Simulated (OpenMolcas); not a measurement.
## Single-point calculation, with input and output: NH₃ (charge +2) (part 1 of 2)

System: NH₃, charge +2.
Method: CISD/3-21G, RHF (OpenMolcas 26.06).

The geometry is that of the parent species in another charge or spin state. The geometry comes from this level: GFN2-xTB.

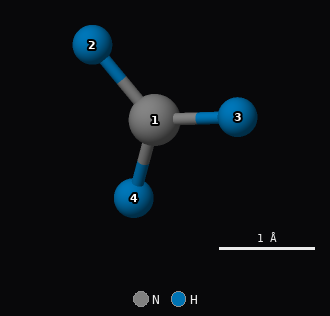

**Figure 1.** The structure (ball-and-stick view, seen at an oblique angle; atoms are numbered from 1 in the order of the input). Bond lengths as drawn: H–N 1.03 Å.

### Input file
```
&GATEWAY
BASLIB=$CurrDir
COORD
4
angstrom
N        0.000140      -0.000820      -0.000330
H        0.510700      -0.238750       0.859300
H       -0.995460      -0.239520      -0.089810
H        0.484620       0.479080      -0.769160
BASIS=3-21G
GROUP=NoSym
&SEWARD
&SCF
CHARGE=2
THRESHOLDS=1e-10 1e-07 1e-07 1e-05
PRORBITALS=1 1
&MOTRA
FROZEN=1
&GUGA
ELECTRONS=6
SPIN=1
INACTIVE=3
ACTIVE=0
CIALL=1
&CPF
SDCI
```

Command:
```bash
export MOLCAS_MEM=1860
pymolcas mol.input > mol.log
```

### The program's output
```
--- Start Module: gateway ---

                                              &GATEWAY

                       available to each process: 1.9 GB of memory, 1 thread

 Basis Set     1 Label: N.3-21G
 Basis set is read from library:.
 basistype.tbl is not found

 Basis Set     2 Label: H.3-21G
 Basis set is read from library:.
 basistype.tbl is not found

++    Symmetry information:
      ---------------------

                    Character Table for C1

                             E
                    a        1  x, y, xy, Rz, z, xz, Ry, yz, Rx, I
--

++    Basis set information:
      ----------------------

      Basis set label: N.3-21G.........

      Electronic valence basis set:
      ------------------
      Associated Effective Charge   7.000000 au
      Associated Actual Charge      7.000000 au
      Nuclear Model: Point charge

      Shell  nPrim  nBasis  Cartesian Spherical Contaminant
         s       6       3        X
         p       3       2        X

      Basis set label: H.3-21G.........

      Electronic valence basis set:
      ------------------
      Associated Effective Charge   1.000000 au
      Associated Actual Charge      1.000000 au
      Nuclear Model: Point charge

      Shell  nPrim  nBasis  Cartesian Spherical Contaminant
         s       3       2        X
--

++    Molecular structure info:
      -------------------------

                    ************************************************
                    **** Cartesian Coordinates / bohr, angstrom ****
                    ************************************************

     Center  Label                x              y              z                     x              y              z
        1      N1               0.000265      -0.001550      -0.000624              0.000140      -0.000820      -0.000330
        2      H2               0.965083      -0.451172       1.623842              0.510700      -0.238750       0.859300
        3      H3              -1.881147      -0.452627      -0.169716             -0.995460      -0.239520      -0.089810
        4      H4               0.915799       0.905330      -1.453502              0.484620       0.479080      -0.769160

                    ***************************************
                    *    InterNuclear Distances / bohr    *
                    ***************************************

               1 N1            2 H2            3 H3            4 H4
    1 N1       0.000000
    2 H2       1.942144        0.000000
    3 H3       1.942105        3.364205        0.000000
    4 H4       1.942032        3.363416        3.363786        0.000000

                    *******************************************
                    *    InterNuclear Distances / angstrom    *
                    *******************************************

               1 N1            2 H2            3 H3            4 H4
    1 N1       0.000000
    2 H2       1.027738        0.000000
    3 H3       1.027718        1.780261        0.000000
    4 H4       1.027679        1.779843        1.780039        0.000000

                    **************************************
                    *    Valence Bond Angles / degree    *
                    **************************************
                          Atom centers                 Phi
                      2 H2       1 N1       3 H3       120.02
                      2 H2       1 N1       4 H4       119.98
                      3 H3       1 N1       4 H4       120.00
--

            Nuclear Potential Energy             11.70492046 au

--- Stop Module: gateway /rc=_RC_ALL_IS_WELL_ ---

--- Start Module: seward ---

                                              &SEWARD

                       available to each process: 1.9 GB of memory, 1 thread

               SEWARD will generate:
                  Multipole Moment integrals up to order  2
                  Kinetic Energy integrals
                  Nuclear Attraction integrals (point charge)
                  One-Electron Hamiltonian integrals
                  Velocity integrals
                  Orbital angular momentum around (  0.0002  -0.0012  -0.0005 )
                  Velocity quadrupole around (  0.0002  -0.0012  -0.0005 )
                  Two-Electron Repulsion integrals

                   Integrals are discarded if absolute value <: 1.00E-14
                   Integral cutoff threshold is set to       <: 1.00E-16

            Nuclear Potential Energy             11.70492046 au

      Basis set specifications :
      Symmetry species         a
      Basis functions           15

--- Stop Module: seward /rc=_RC_ALL_IS_WELL_ ---

--- Start Module: scf ---

                                                &SCF

                       available to each process: 1.9 GB of memory, 1 thread

++    Input section:
      --------------

      Header of the integral files:

      Cartesian coordinates in angstrom:
      -----------------------------------------------------
      No.  Label        X            Y            Z
      -----------------------------------------------------
       1   N1         0.00014000  -0.00082000  -0.00033000
       2   H2         0.51070000  -0.23875000   0.85930000
       3   H3        -0.99546000  -0.23952000  -0.08981000
       4   H4         0.48462000   0.47908000  -0.76916000
      -----------------------------------------------------
      Nuclear repulsion energy =   11.70492046
--

++    Orbital specifications:
      -----------------------

      Symmetry species               1
                                     a
      Frozen orbitals                0
      Aufbau                         4
      Start temperature = 0.500
      End temperature   = 0.010
      Temperature Factor= 0.460
      Deleted orbitals               0
      Total number of orbitals      15
      Number of basis functions     15
--

      Molecular charge                           2.000

++    Optimization specifications:
      ----------------------------

      SCF Algorithm: Conventional
      Minimized density differences are used
      Number of density matrices in core                 5
      Maximum number of NDDO SCF iterations            400
      Maximum number of HF SCF iterations              400
      Threshold for SCF energy change             1.00E-10
      Threshold for density matrix                1.00E-07
      Threshold for Fock matrix                   1.00E-07
      Threshold for linear dependence             1.00E-09
      Threshold at which DIIS is turned on        1.50E-01
      Maximum depth in the DIIS procedure                5
      Maximum depth in the BFGS Hessian update          30
      Threshold at which QNR/C2DIIS is turned on  7.50E-02
      Threshold for Norm(delta) (QNR/C2DIIS)      1.00E-05
      All orbitals punched on: SCFORB
--

      Input vectors read from INPORB
      Orbital file label: *Guess orbitals

++ Convergence information
                                   SCF        iterations: Energy and convergence statistics

Iter     Tot. SCF        One-elec.       Two-elec.     Energy      Max Dij or  Max Fij      DNorm      TNorm      AccCon     Time
         Energy          Energy          Energy        Change      Delta Norm                                                in Sec.
   1   -52.196430139   -85.667856376    21.766505779   0.00E+00    2.67E-01*   3.30E-01*    3.28E+00   2.17E+01   None         0.
   2   -53.865705574   -90.016885799    24.446259767  -1.67E+00*   9.62E-02*   1.56E-01*    1.73E+00   2.29E+01   EDIIS        0.
   3   -54.450682760   -89.185747718    23.030144500  -5.85E-01*   5.70E-02*   5.02E-02*    6.48E-01   2.23E+01   EDIIS        0.
   4   -54.724393455   -89.753495672    23.324181759  -2.74E-01*   1.00E-02*   5.22E-02*    3.77E-01   2.25E+01   EDIIS        0.
   5   -54.729937628   -89.773828656    23.338970570  -5.54E-03*   3.04E-03*   2.73E-03*    3.64E-02   2.25E+01   EDIIS        0.
   6   -54.729964401   -89.774786239    23.339901380  -2.68E-05*   8.24E-04*   6.60E-04*    1.64E-03   2.25E+01   EDIIS        0.

       Fermi aufbau procedure completed!
      nOcc=    4

   7   -54.729966258   -89.775346835    23.340460119  -1.86E-06*   1.50E-05*   2.51E-04*    1.06E-04   2.25E+01   c2DIIS       0.
   8   -54.729966398   -89.775426578    23.340539722  -1.40E-07*   2.72E-06    3.62E-06*    1.62E-05   2.25E+01   QNRc2DIIS    0.
   9   -54.729966398   -89.775454659    23.340567803  -2.54E-11    6.22E-07    5.62E-07*    1.64E-05   2.25E+01   QNRc2DIIS    0.
  10   -54.729966398   -89.775448586    23.340561730  -1.56E-12    7.64E-08    5.23E-08     2.53E-04   2.25E+01   QNRc2DIIS    0.

       Convergence after  10 Iterations
--

 *****************************************************************************************************************************
 *                                             SCF/KS-DFT Program, Final results                                             *
 *                                                       Final Results                                                       *
 *****************************************************************************************************************************

::    Total SCF energy                                -54.7299663980
      One-electron energy                             -89.7754485862
      Two-electron energy                              23.3405617305
      Nuclear repulsion energy                         11.7049204577
      Kinetic energy (interpolated)                    54.7169889603
      Virial theorem                                    1.0002371738
      Total spin, S(S+1)                                0.0000000000
      Total spin, S                                     0.0000000000
      Max non-diagonal density matrix element           0.0000000813
      Max non-diagonal Fock matrix element              0.0000000117

      All orbitals with orbital energies smaller than  E(LUMO)+0.5 are printed

++    Molecular orbitals:
      -------------------

      Title: SCF orbitals

      Molecular orbitals for symmetry species 1: a

          Orbital            1         2         3         4         5         6         7         8
          Energy          -16.5091   -1.9876   -1.5253   -1.5252   -0.7793   -0.3857   -0.3014   -0.3014
          Occ. No.          2.0000    2.0000    2.0000    2.0000    0.0000    0.0000    0.0000    0.0000

--

++    Molecular charges:
      ------------------

      Mulliken charges per centre and basis function type
      ---------------------------------------------------

                N1      H2      H3      H4
      1s       3.8329  0.3436  0.3436  0.3436
      2px      1.4711  0.0000  0.0000  0.0000
      2pz      1.3247  0.0000  0.0000  0.0000
      2py      0.3405  0.0000  0.0000  0.0000
      Total    6.9692  0.3436  0.3436  0.3436

      N-E      0.0308  0.6564  0.6564  0.6564

      Total electronic charge=    8.000000

      Total            charge=    2.000000
--

++    Molecular properties:
      ---------------------

      Charge (e):
                      =    2.0000
      Dipole Moment (debye):
      Origin of the operator (angstrom)=    0.0001   -0.0006   -0.0003
                   X= -6.4676E-04               Y=  4.4122E-03               Z=  1.8314E-03           Total=  4.8208E-03
      Center of Charge (angstrom)
                     X=   -0.00004061               Y=    0.00030269               Z=    0.00012768
      Quadrupole Moment (debye*angstrom):
      Origin of the operator (angstrom)=    0.0001   -0.0006   -0.0003
                  XX= -1.1253E+00              XY=  6.4877E-01              XZ=  2.8970E-01              YY= -3.2522E+00
                  YZ= -1.0271E+00              ZZ= -1.4026E+00
      In traceless form (debye*angstrom)
                  XX=  1.2021E+00              XY=  9.7315E-01              XZ=  4.3455E-01              YY= -1.9883E+00
                  YZ= -1.5406E+00              ZZ=  7.8615E-01
--

--- Stop Module: scf /rc=_RC_ALL_IS_WELL_ ---

--- Start Module: motra ---

                                               &MOTRA

                       available to each process: 1.9 GB of memory, 1 thread

      *** WARNING: Default frozen orbitals is overwritten by user input.
      *** Default values:   1

      Header of the integral files:

      Header of MO coefficients source file:
      * SCF orbitals

      Cartesian coordinates in angstrom:
      -----------------------------------------------------
      No.  Label        X            Y            Z
      -----------------------------------------------------
       1   N1         0.00014000  -0.00082000  -0.00033000
       2   H2         0.51070000  -0.23875000   0.85930000
       3   H3        -0.99546000  -0.23952000  -0.08981000
       4   H4         0.48462000   0.47908000  -0.76916000
      -----------------------------------------------------
      Nuclear repulsion energy =   11.70492046
```

Cost: the OpenMolcas run behind this (4 atoms in its input) took 1.6 s of wall time on one thread of Arm Neoverse V2. The host was shared, so the time is rough.
